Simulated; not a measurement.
**Run report: C₂H₅FNSi (charge +1), single-point calculation**

C₂H₅FNSi, charge +1, computed with MP2/def2-SVP, RHF.

The geometry was optimised with B3LYP/def2-SVP.

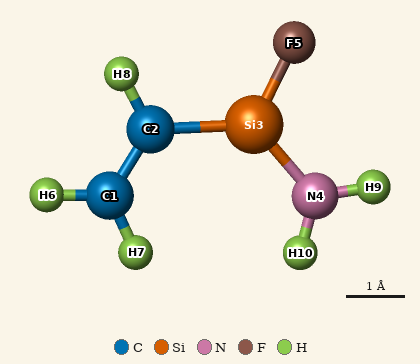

Fig. 1: The input geometry (ball-and-stick view, seen on its broad side; atoms are numbered from 1 in the order of the input). Bond lengths as drawn: C–C 1.35 Å, C–H 1.10 Å, C–Si 1.80 Å, F–Si 1.58 Å, H–N 1.02 Å and N–Si 1.65 Å.

## The input
```yaml
crystal:
  periodic: [false, false, false]
  atoms:
    - {symbol: C, position_ang: [-0.895621, 1.228086, -0.989967]}
    - {symbol: C, position_ang: [-0.747460, -0.111218, -0.945739]}
    - {symbol: Si, position_ang: [0.293730, -0.963528, 0.251603]}
    - {symbol: N, position_ang: [1.211304, -0.311626, 1.459647]}
    - {symbol: F, position_ang: [0.374560, -2.543065, 0.179500]}
    - {symbol: H, position_ang: [-1.543882, 1.690187, -1.742847]}
    - {symbol: H, position_ang: [-0.396334, 1.918751, -0.301936]}
    - {symbol: H, position_ang: [-1.272972, -0.754965, -1.662044]}
    - {symbol: H, position_ang: [1.771863, -0.887982, 2.090333]}
    - {symbol: H, position_ang: [1.288112, 0.684159, 1.664450]}
basis:
  gaussian:
    orbitals: def2-SVP
total_charge: 1
correlation:
  method: mp2
  frozen_orbitals: {C: 1, F: 1, H: 0, "N": 1, Si: 5}
```

Hardware: 1 thread of Arm Neoverse V1, 24 GiB of memory available, shared host.

Run as:
```bash
dft run input.yaml --threads 1 --pin off --max-ram 3480MiB --events-out events.jsonl --progress --plain --runs-dir runs
```

## What the program printed
```
Functional definition: HF
  name "HF"
  exchange = exact_x
  correlation = 0
988 factors; integrals over basis functions are off by at most 1.4e-3 eV
mean field evaluation 1: about -14171.8712 eV, gradient 5.3e1 eV
mean field evaluation 2: about -14171.8748 eV, gradient 5.3e1 eV
mean field evaluation 4: about -14177.3980 eV, gradient 3.4e0 eV
mean field evaluation 8: about -14177.4413 eV, gradient 8.2e-4 eV
mean field -14177.44130851 eV, -521.0113582727 hartree, gradient 1.2e-6 eV, S^2 0.000000; 0 other end points of the search recorded, 0 dependent functions left out
9 core orbitals not correlated: weight in the atoms' cores, before any rotation towards them, 1.000 or more for the frozen orbitals, at most 0.000 for the correlated occupied ones
reference -14177.44130851 eV, -521.0113582727 hartree; 14, 14 occupied and 76, 76 virtual orbitals, 988 factors
second order -18.81203657 eV of doubles, -0.00000000 eV of singles
Total energy: -14196.25334508 eV, -521.7026878654 hartree
```

## Key numbers

- outcome: converged
- total energy: −521.702688 hartree
- SCF energy: −521.011358 hartree
- MP2 energy: −521.702688 hartree
- correlation energy: −0.691330 hartree
- basis functions: 99
- SCF solution under orbital rotations: stable
- wall time: 1.5 s
- peak memory: 0.15 GiB
